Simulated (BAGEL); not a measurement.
# C5H10 (trans-2-pentene) at HF/3-21G (density fitting with cc-pvqz-jkfit)

What is the energy change on altering one bond length of C5H10 (trans-2-pentene) at HF/3-21G (density fitting with cc-pvqz-jkfit)? 

The calculation is run with BAGEL 1.2.2.

**1. The system as given**

C5H10 has 15 atoms, charge 0, and is taken as a singlet. As SMILES, `C/C=C/CC`. The shape is that of a PBE0-D4/def2-TZVP optimisation. This is one conformer, not always the lowest.

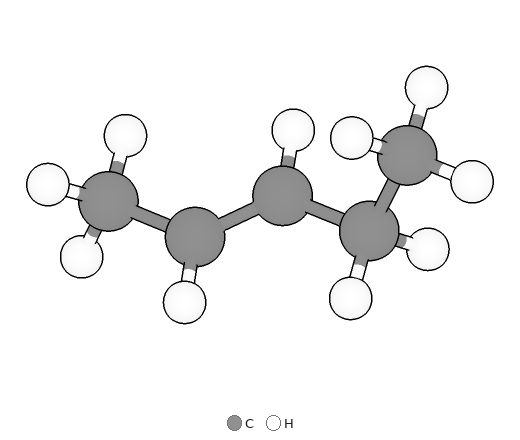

The structure, seen from a chosen angle (carbon grey, hydrogen white).

**2. The energy at HF/3-21G (density fitting with cc-pvqz-jkfit)**

Contents of input.json:

```json
{ "bagel" : [

{
  "title" : "molecule",
  "basis" : "3-21g",
  "df_basis" : "cc-pvqz-jkfit",
  "angstrom" : "true",
  "geometry" : [
    { "atom" : "C", "xyz" : [   -0.861870,   -2.126480,    1.144670 ] },
    { "atom" : "C", "xyz" : [    0.071020,   -1.200020,    0.443520 ] },
    { "atom" : "C", "xyz" : [   -0.294820,   -0.153720,   -0.286570 ] },
    { "atom" : "C", "xyz" : [    0.637840,    0.782260,   -0.980280 ] },
    { "atom" : "C", "xyz" : [    0.497660,    2.219230,   -0.490320 ] },
    { "atom" : "H", "xyz" : [   -1.902810,   -1.834710,    0.991090 ] },
    { "atom" : "H", "xyz" : [   -0.668200,   -2.143800,    2.222070 ] },
    { "atom" : "H", "xyz" : [   -0.740680,   -3.154920,    0.789070 ] },
    { "atom" : "H", "xyz" : [    1.134860,   -1.413500,    0.545900 ] },
    { "atom" : "H", "xyz" : [   -1.358520,    0.066050,   -0.387940 ] },
    { "atom" : "H", "xyz" : [    0.441910,    0.755740,   -2.059490 ] },
    { "atom" : "H", "xyz" : [    1.667710,    0.438250,   -0.843060 ] },
    { "atom" : "H", "xyz" : [   -0.524720,    2.582410,   -0.625790 ] },
    { "atom" : "H", "xyz" : [    1.164620,    2.890670,   -1.036210 ] },
    { "atom" : "H", "xyz" : [    0.736010,    2.292550,    0.573320 ] }
  ]
},
{
  "title" : "hf"
},
{
  "title" : "print",
  "file" : "orbitals.molden",
  "orbitals" : "true"
}

]}
```

On the command line:

```bash
$ BAGEL_NUM_THREADS=1 BAGEL input.json > input.out
```

The log of the run:

```text
* using 1 threads per process

  ===============================================================
  ===============================================================

  *** Geometry ***

  { "atom" : "C", "xyz" : [     -1.628698,     -4.018465,      2.163113 ] },
  { "atom" : "C", "xyz" : [      0.134208,     -2.267709,      0.838131 ] },
  { "atom" : "C", "xyz" : [     -0.557129,     -0.290489,     -0.541539 ] },
  { "atom" : "C", "xyz" : [      1.205343,      1.478257,     -1.852461 ] },
  { "atom" : "C", "xyz" : [      0.940441,      4.193737,     -0.926571 ] },
  { "atom" : "H", "xyz" : [     -3.595790,     -3.467099,      1.872889 ] },
  { "atom" : "H", "xyz" : [     -1.262715,     -4.051195,      4.199104 ] },
  { "atom" : "H", "xyz" : [     -1.399682,     -5.961935,      1.491126 ] },
  { "atom" : "H", "xyz" : [      2.144575,     -2.671128,      1.031601 ] },
  { "atom" : "H", "xyz" : [     -2.567231,      0.124816,     -0.733100 ] },
  { "atom" : "H", "xyz" : [      0.835089,      1.428142,     -3.891872 ] },
  { "atom" : "H", "xyz" : [      3.151515,      0.828172,     -1.593153 ] },
  { "atom" : "H", "xyz" : [     -0.991577,      4.880048,     -1.182572 ] },
  { "atom" : "H", "xyz" : [      2.200813,      5.462575,     -1.958153 ] },
  { "atom" : "H", "xyz" : [      1.390857,      4.332292,      1.083418 ] },

  Number of auxiliary basis functions:     1040

  Since a DF basis is specified, we compute 2- and 3-index integrals:
    o Being stored without compression. Storage requirement is 0.035 GB

  Number of basis functions:       65
  Number of electrons      :       40

    * METHOD: MOLECULE                             0.97

  *** RHF ***

  === Nuclear Repulsion ===
   169.3700363348

      * DIIS with orbital gradients will be used.

  === RHF iteration (3-21g) ===
      0       -193.96992002          0.01612222           0.10
      1       -194.05636764          0.00391186           0.10
      2       -194.06343174          0.00139966           0.10
      3       -194.06415075          0.00013751           0.10
      4       -194.06415981          0.00005828           0.11
      5       -194.06416143          0.00000809           0.10
      6       -194.06416147          0.00000278           0.10
      7       -194.06416147          0.00000116           0.10
      8       -194.06416147          0.00000027           0.10
      9       -194.06416147          0.00000008           0.10
     10       -194.06416147          0.00000003           0.10
     11       -194.06416147          0.00000001           0.10
    * SCF iteration converged.

    * Permanent dipole moment:
           (   -0.004807,     0.006665,    -0.014903) a.u.

    * METHOD: HF                                   1.41

    * METHOD: PRINT                                0.00

  ===============================================================
```

It took 2.5 s on 1 thread of Intel Xeon 6975P-C (Granite Rapids), shared host; peak memory 0.18 GiB.

**3. The distorted shape**

Contents of hf.json:

```json
{ "bagel" : [

{
  "title" : "molecule",
  "basis" : "3-21g",
  "df_basis" : "cc-pvqz-jkfit",
  "angstrom" : "true",
  "geometry" : [
    { "atom" : "C", "xyz" : [   -1.001774,   -2.265419,    1.249820 ] },
    { "atom" : "C", "xyz" : [    0.071020,   -1.200020,    0.443520 ] },
    { "atom" : "C", "xyz" : [   -0.294820,   -0.153720,   -0.286570 ] },
    { "atom" : "C", "xyz" : [    0.637840,    0.782260,   -0.980280 ] },
    { "atom" : "C", "xyz" : [    0.497660,    2.219230,   -0.490320 ] },
    { "atom" : "H", "xyz" : [   -2.042714,   -1.973649,    1.096240 ] },
    { "atom" : "H", "xyz" : [   -0.808104,   -2.282739,    2.327220 ] },
    { "atom" : "H", "xyz" : [   -0.880584,   -3.293859,    0.894220 ] },
    { "atom" : "H", "xyz" : [    1.134860,   -1.413500,    0.545900 ] },
    { "atom" : "H", "xyz" : [   -1.358520,    0.066050,   -0.387940 ] },
    { "atom" : "H", "xyz" : [    0.441910,    0.755740,   -2.059490 ] },
    { "atom" : "H", "xyz" : [    1.667710,    0.438250,   -0.843060 ] },
    { "atom" : "H", "xyz" : [   -0.524720,    2.582410,   -0.625790 ] },
    { "atom" : "H", "xyz" : [    1.164620,    2.890670,   -1.036210 ] },
    { "atom" : "H", "xyz" : [    0.736010,    2.292550,    0.573320 ] }
  ]
},
{
  "title" : "hf"
},
{
  "title" : "print",
  "file" : "orbitals.molden",
  "orbitals" : "true"
}

]}
```

On the command line:

```bash
$ BAGEL_NUM_THREADS=1 BAGEL hf.json > hf.out
```

The log of the run:

```text
* using 1 threads per process

  ===============================================================
  ===============================================================

  *** Geometry ***

  { "atom" : "C", "xyz" : [     -1.893078,     -4.281021,      2.361818 ] },
  { "atom" : "C", "xyz" : [      0.134208,     -2.267709,      0.838131 ] },
  { "atom" : "C", "xyz" : [     -0.557129,     -0.290489,     -0.541539 ] },
  { "atom" : "C", "xyz" : [      1.205343,      1.478257,     -1.852461 ] },
  { "atom" : "C", "xyz" : [      0.940441,      4.193737,     -0.926571 ] },
  { "atom" : "H", "xyz" : [     -3.860170,     -3.729656,      2.071593 ] },
  { "atom" : "H", "xyz" : [     -1.527095,     -4.313752,      4.397808 ] },
  { "atom" : "H", "xyz" : [     -1.664063,     -6.224491,      1.689831 ] },
  { "atom" : "H", "xyz" : [      2.144575,     -2.671128,      1.031601 ] },
  { "atom" : "H", "xyz" : [     -2.567231,      0.124816,     -0.733100 ] },
  { "atom" : "H", "xyz" : [      0.835089,      1.428142,     -3.891872 ] },
  { "atom" : "H", "xyz" : [      3.151515,      0.828172,     -1.593153 ] },
  { "atom" : "H", "xyz" : [     -0.991577,      4.880048,     -1.182572 ] },
  { "atom" : "H", "xyz" : [      2.200813,      5.462575,     -1.958153 ] },
  { "atom" : "H", "xyz" : [      1.390857,      4.332292,      1.083418 ] },

  Number of auxiliary basis functions:     1040

  Since a DF basis is specified, we compute 2- and 3-index integrals:
    o Being stored without compression. Storage requirement is 0.035 GB

  Number of basis functions:       65
  Number of electrons      :       40

    * METHOD: MOLECULE                             0.95

  *** RHF ***

  === Nuclear Repulsion ===
   165.5293903107

      * DIIS with orbital gradients will be used.

  === RHF iteration (3-21g) ===
      0       -193.95763186          0.01559121           0.10
      1       -194.03970774          0.00377215           0.10
      2       -194.04613446          0.00143349           0.10
      3       -194.04686221          0.00024439           0.10
      4       -194.04688474          0.00005754           0.10
      5       -194.04688689          0.00001126           0.10
      6       -194.04688697          0.00000437           0.10
      7       -194.04688698          0.00000172           0.10
      8       -194.04688698          0.00000031           0.10
      9       -194.04688698          0.00000010           0.10
     10       -194.04688698          0.00000005           0.10
     11       -194.04688698          0.00000001           0.10
     12       -194.04688698          0.00000000           0.10
    * SCF iteration converged.

    * Permanent dipole moment:
           (    0.012860,    -0.018800,    -0.002557) a.u.

    * METHOD: HF                                   1.54

    * METHOD: PRINT                                0.00

  ===============================================================
```

Wall time 2.7 s (1 thread of Intel Xeon 6975P-C (Granite Rapids), shared host); peak memory 0.18 GiB.

**4. Results**

At HF/3-21G (density fitting with cc-pvqz-jkfit):

| quantity | value |
| --- | --- |
| first shape: total energy | -194.06416 Eh |
| first shape: dipole moment | 0.04 D |
| first shape: HOMO energy | -9.26 eV |
| first shape: LUMO energy | 5.30 eV |
| first shape: HOMO–LUMO gap | 14.56 eV |
| distorted shape: total energy | -194.04689 Eh |
| distorted shape: dipole moment | 0.06 D |
| distorted shape: HOMO energy | -9.48 eV |
| distorted shape: LUMO energy | 5.30 eV |
| distorted shape: HOMO–LUMO gap | 14.78 eV |
| energy change with the C1–C2 bond stretched from 1.490 to 1.713 Å | 0.470 eV |

What this shows: With the C1–C2 bond stretched from 1.490 to 1.713 Å the energy rises by 0.47 eV (10.8 kcal/mol). The first shape isn't relaxed at this level, so the change isn't measured from a minimum.
